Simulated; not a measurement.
BH3SClF: several calculations on one system

Part 1: Relaxation

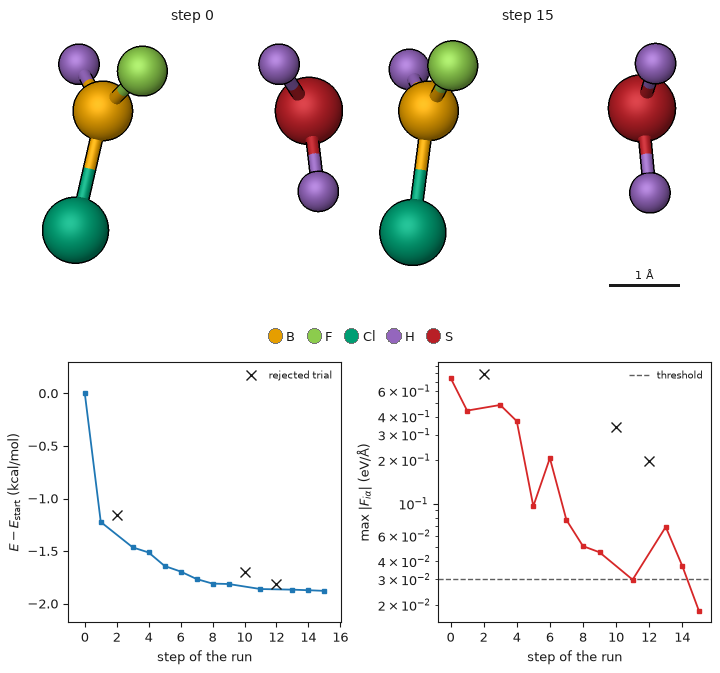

First and last geometry of a relaxation of BH3SClF, with the history of the run. The picture is a ball-and-stick view, seen face on.

The run was meant to prepare an end point of a later path (reaction) calculation, from a guessed geometry; whether the relaxed structure still is that end point isn't judged here.

Level of theory: RKS B3LYP/def2-SVP. Set-up: no spin polarisation; force threshold 0.03 eV/Å; at most 50 steps.

> What do the curves and the structures tell?

It converged. The atom that moves furthest after the best rigid fit is an H atom (0.60 Å). By element the largest moves are H 0.60 Å, F 0.37 Å, B 0.13 Å, Cl 0.05 Å, S 0.05 Å. Near-neighbour distances that change, for instance: H–S 1.379 → 1.352 Å, B–F 1.324 → 1.319 Å. The energy falls by 1.88 kcal/mol in 12 accepted moves (15 points after the start). The largest force component goes from 0.74 to 0.018 eV/Å. The line search rejected the trial steps at points 2, 10, 12 of the run, counted from 0. The forces were under the threshold at step 11 (counted from 0), but the run went on from there. Cost: 51 s on 1 thread of Arm Neoverse V1, with other jobs on the host, peak memory 0.15 GiB.

```csv
step,"E − E(0), kcal/mol","largest force component, eV/Å",note
0,0.00,0.7419,
1,-1.22,0.4407,
2,-1.16,0.7943,rejected
3,-1.46,0.4821,
4,-1.51,0.3726,
5,-1.64,0.0963,
6,-1.69,0.2068,
7,-1.77,0.0773,
8,-1.81,0.0510,
9,-1.81,0.0462,
10,-1.70,0.3419,rejected
11,-1.86,0.0299,
12,-1.81,0.1967,rejected
13,-1.87,0.0692,
14,-1.87,0.0372,
15,-1.88,0.0183,
```

Part 2: Relaxation

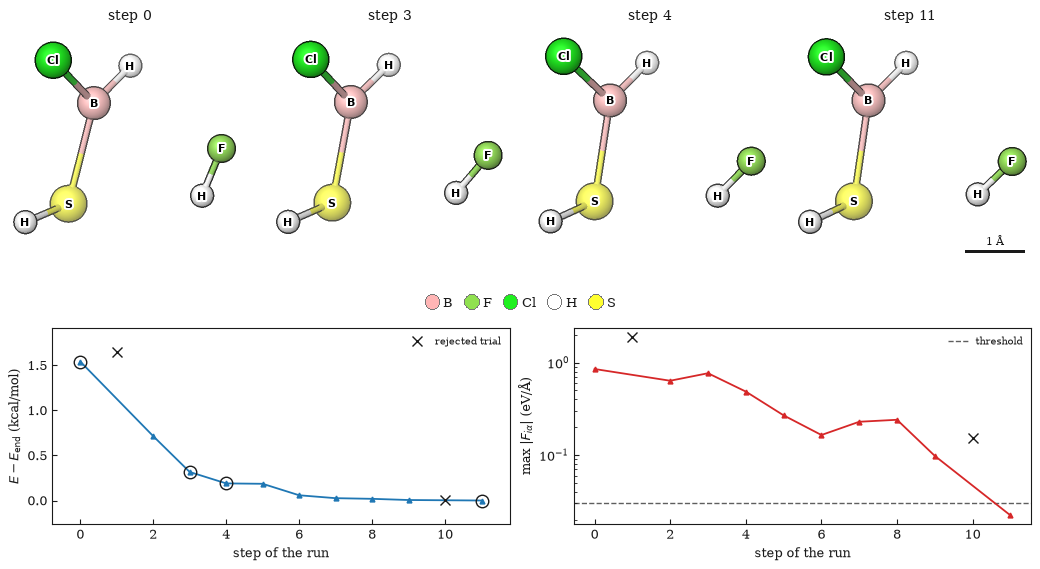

Frames of a relaxation of BH3SClF, marked on the history of the run. A ball-and-stick model, seen face on.

The run was meant to prepare an end point of a later path (reaction) calculation, from a guessed geometry; whether the relaxed structure still is that end point isn't judged here.

The calculation used RKS B3LYP/def2-SVP. Settings: no spin polarisation; force threshold 0.03 eV/Å; at most 50 steps.

### What happens along the run?

Over 9 accepted moves (11 points after the start) the energy falls by 1.54 kcal/mol. The largest force component goes from 0.85 to 0.022 eV/Å. The line search rejected the trial steps at points 1, 10 of the run, counted from 0. The largest move after the best rigid fit is that of the F atom, 0.30 Å. By element the largest moves are F 0.30 Å, Cl 0.14 Å, S 0.12 Å, B 0.11 Å, H 0.11 Å. Near-neighbour distances that change, for instance: B–S 1.861 → 1.807 Å, F–H 0.926 → 0.933 Å. From step 0 to 3: the F atom moves most (0.18 Å), energy −1.23 kcal/mol. From step 3 to 4: the Cl atom moves most (0.14 Å), energy −0.13 kcal/mol. From step 4 to 11: the Cl atom moves most (0.05 Å), energy −0.19 kcal/mol.

```tsv
step	E − E(0), kcal/mol	largest force component, eV/Å	note
0	0.00	0.8531	
1	0.11	1.9088	rejected
2	-0.83	0.6369	
3	-1.23	0.7680	
4	-1.35	0.4863	
5	-1.36	0.2689	
6	-1.48	0.1648	
7	-1.52	0.2292	
8	-1.52	0.2408	
9	-1.54	0.0979	
10	-1.53	0.1531	rejected
11	-1.54	0.0222
```

Limits of the set-up: the start holds two separate molecules, 2.5 Å apart at their closest, whose relative position is a soft coordinate and is computed without a dispersion correction.

Part 3: Path

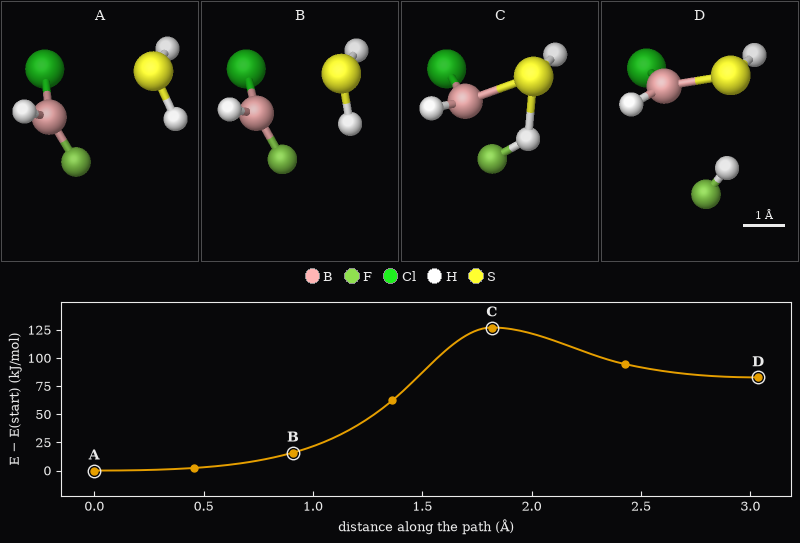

A search for the minimum-energy path of BH3SClF, made up at the start of BHClF and H2S by the nudged elastic band. Images are numbered from 0 (start) to 6 (end). Frames A to D are images 0, 2, 4, 6. Style: ball-and-stick. Shown at a tilt.

The calculation used RKS B3LYP/def2-SVP.

Input
```yaml
crystal:
  periodic: [false, false, false]
  atoms:
    - { symbol: B, position_ang: [0.013767, -0.356961, -0.126472] }
    - { symbol: F, position_ang: [-0.160146, -0.855982, 1.082121] }
    - { symbol: Cl, position_ang: [1.607369, -0.506117, -0.866806] }
    - { symbol: H, position_ang: [-0.915789, 0.072587, -0.747738] }
    - { symbol: S, position_ang: [0.367497, 2.530251, 1.202408] }
    - { symbol: H, position_ang: [1.698493, 2.289849, 1.203045] }
    - { symbol: H, position_ang: [0.192009, 1.864574, 2.365641] }
basis:
  gaussian: { orbitals: def2-SVP }
hamiltonian:
  xc: b3lyp
neb:
  order_check: false
  images: 5
  f_tol: 0.05
  max_iterations: 60
  final_atoms:
    - { symbol: B, position_ang: [0.28040538, 0.62987832, -0.32518468] }
    - { symbol: F, position_ang: [-0.30787747, -0.42959595, 2.31156149] }
    - { symbol: Cl, position_ang: [1.68262999, -0.31006875, -0.78899036] }
    - { symbol: H, position_ang: [-0.81638437, 0.29642958, -0.66757304] }
    - { symbol: S, position_ang: [0.39732293, 2.17486724, 0.60374584] }
    - { symbol: H, position_ang: [1.74116982, 2.19023028, 0.78439708] }
    - { symbol: H, position_ang: [-0.17406628, 0.48646028, 2.19424268] }
  initial_path:
    images:
      - { positions_ang: [[0.013767, -0.356961, -0.126472], [-0.160146, -0.855982, 1.082121], [1.607369, -0.506117, -0.866806], [-0.915789, 0.072587, -0.747738], [0.367497, 2.530251, 1.202408], [1.698493, 2.289849, 1.203045], [0.192009, 1.864574, 2.365641]] }
      - { positions_ang: [[0.01057783, -0.24013332, -0.0825989], [-0.12085635, -0.56012625, 1.27943615], [1.61825264, -0.35552029, -0.87080697], [-0.94692275, 0.04739503, -0.7046716], [0.40720381, 2.36211083, 1.022698], [1.63505921, 2.18569979, 1.34180709], [0.1998856, 1.5987752, 2.12633523]] }
      - { positions_ang: [[0.00738865, -0.12330564, -0.0387258], [-0.0815667, -0.2642705, 1.4767513], [1.62913629, -0.20492357, -0.87480795], [-0.9780565, 0.02220306, -0.66160519], [0.44691062, 2.19397067, 0.84298801], [1.57162543, 2.08155058, 1.48056918], [0.20776221, 1.3329764, 1.88702946]] }
      - { positions_ang: [[0.00419948, -0.00647795, 0.00514729], [-0.04227705, 0.03158525, 1.67406644], [1.64001993, -0.05432686, -0.87880892], [-1.00919025, -0.00298891, -0.61853879], [0.48661743, 2.0258305, 0.66327801], [1.50819164, 1.97740136, 1.61933127], [0.21563881, 1.0671776, 1.64772369]] }
      - { positions_ang: [[0.09626812, 0.2056408, -0.10496336], [-0.13081052, -0.12214182, 1.88656479], [1.65422328, -0.13957415, -0.8488694], [-0.94492162, 0.09681726, -0.63488354], [0.4568526, 2.07550942, 0.64343395], [1.58585104, 2.04834434, 1.34101987], [0.08573711, 0.87360516, 1.82989669]] }
      - { positions_ang: [[0.18833675, 0.41775956, -0.21507402], [-0.219344, -0.27586888, 2.09906314], [1.66842664, -0.22482145, -0.81892988], [-0.880653, 0.19662342, -0.65122829], [0.42708776, 2.12518833, 0.6235899], [1.66351043, 2.11928731, 1.06270848], [-0.04416458, 0.68003272, 2.01206968]] }
      - { positions_ang: [[0.28040538, 0.62987832, -0.32518468], [-0.30787747, -0.42959595, 2.31156149], [1.68262999, -0.31006875, -0.78899036], [-0.81638437, 0.29642958, -0.66757304], [0.39732293, 2.17486724, 0.60374584], [1.74116982, 2.19023028, 0.78439708], [-0.17406628, 0.48646028, 2.19424268]] }
```

Launched with:
```bash
dft run input.yaml --threads 1 --pin off --max-ram 2048MiB --backend cpu --events-out ev --progress --plain --runs-dir out
```

### Read off the barrier and say what moves.

The highest point, image 4, lies 127.1 kJ/mol above the start and 44.3 kJ/mol above the end; the end is at +82.8 kJ/mol relative to the start. Breaking: B–F (1.32 → 2.90 Å), H–S (1.35 → 2.39 Å). Forming: B–S (3.20 → 1.81 Å), F–H (3.03 → 0.93 Å). The band is converged.

Limits of the set-up: the start holds two separate molecules, 3.0 Å apart at their closest, whose relative position is a soft coordinate and is computed without a dispersion correction.

Cost: 6.1 min on 1 thread of Arm Neoverse V1, with other jobs on the host, peak memory 0.15 GiB.
